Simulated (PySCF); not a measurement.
Consider C7H13B (SMILES B[C@H](C#CC)CCC).

```tsv
atom	x (Å)	y (Å)	z (Å)
B	0.3626	0.1148	-1.9053
C	0.1512	0.6852	-0.4606
C	1.5348	0.2622	-0.2552
C	2.6686	-0.1168	-0.1044
C	4.0334	-0.5505	0.0980
C	-0.8160	0.0134	0.5130
C	-2.2571	0.4109	0.2018
C	-3.2472	-0.2687	1.1395
H	0.7999	0.8034	-2.7448
H	0.1298	-1.0103	-2.1282
H	0.0904	1.7705	-0.3550
H	4.6643	0.2973	0.3650
H	4.4154	-0.9979	-0.8200
H	4.0789	-1.2919	0.8957
H	-0.5736	0.3005	1.5410
H	-0.7149	-1.0714	0.4365
H	-2.3612	1.4956	0.2884
H	-2.4838	0.1380	-0.8315
H	-3.0455	0.0044	2.1735
H	-3.1721	-1.3505	1.0522
H	-4.2668	0.0256	0.9000
```

Geometry: GFN2-xTB.

Level of theory: PySCF 2.14.0, PBE0/pcSseg-1, SCF density, gas phase, non-relativistic.

> What will maps of the electron density and electron localisation function show?

C–C (1.20 Å): the density is about 2.7 e/Å³ at the midpoint; the ELF peaks at about 0.85 between the atoms: a short, multiple covalent bond.
C–H (1.09 Å): the density is about 2 e/Å³ at the midpoint; the ELF climbs to about 1 towards the hydrogen, as it does in any bond to H: a covalent bond by its length.

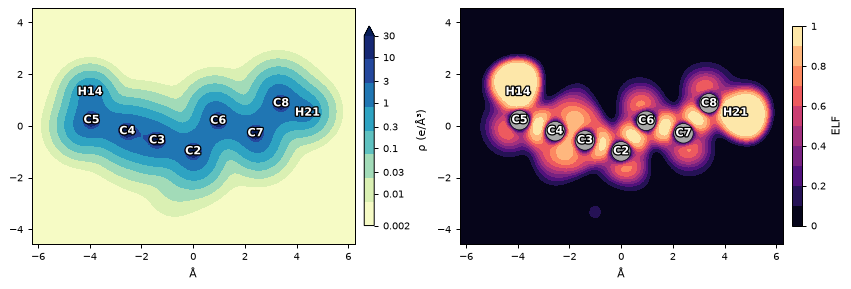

Computed electron density and electron localisation function on the plane of atoms C4, C5 and H14, in this order. Grey discs cover the atomic cores in the ELF map. 

Time and hardware: the PBE0/pcSseg-1 NMR shielding run behind this (21 atoms in its input) took 2.1 min of wall time on one thread of Intel Xeon at 2.5 GHz, with a peak memory of 0.89 GiB. The host was shared, so the time is rough.
